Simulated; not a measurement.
```sh
dft run in.yaml --threads 2 --pin off --events-out ev --progress --plain --max-ram 4352MiB
```

```yaml
crystal:
  periodic: [false, false, false]
  atoms:
    - {symbol: C, position_ang: [-0.603375, 0.032530, -0.207525]}
    - {symbol: Al, position_ang: [0.410673, 1.954752, -0.009436]}
    - {symbol: S, position_ang: [0.295400, -1.473670, -0.245138]}
    - {symbol: H, position_ang: [-1.096629, 0.088636, -1.184311]}
    - {symbol: H, position_ang: [-1.360395, 0.015491, 0.581556]}
    - {symbol: H, position_ang: [-0.534519, -2.465740, 0.172845]}
    - {symbol: H, position_ang: [0.961140, -1.447758, 0.930858]}
basis:
  gaussian: {orbitals: def2-TZVPP}
total_charge: 1
correlation: {method: ccsd_t}
```

Work out the structure from the coordinates.

The species is CH₄AlS⁺. The point group is C1. Coordination: 1 C tetrahedral; 1 S trigonal pyramidal.

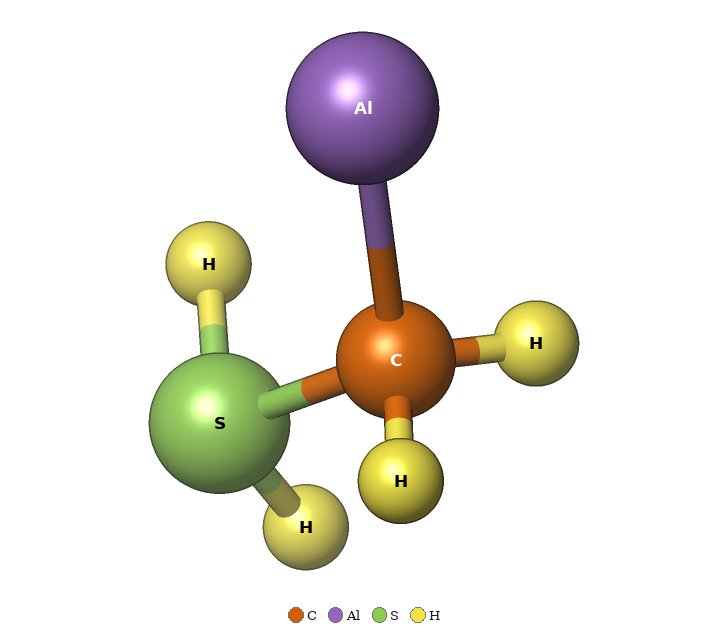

The CCSD(T)/def2-TZVPP run behind this (7 atoms in its input) took 21 s of wall time on 2 threads of Arm Neoverse V2. The host was shared, so the time is rough. The program was a development build.
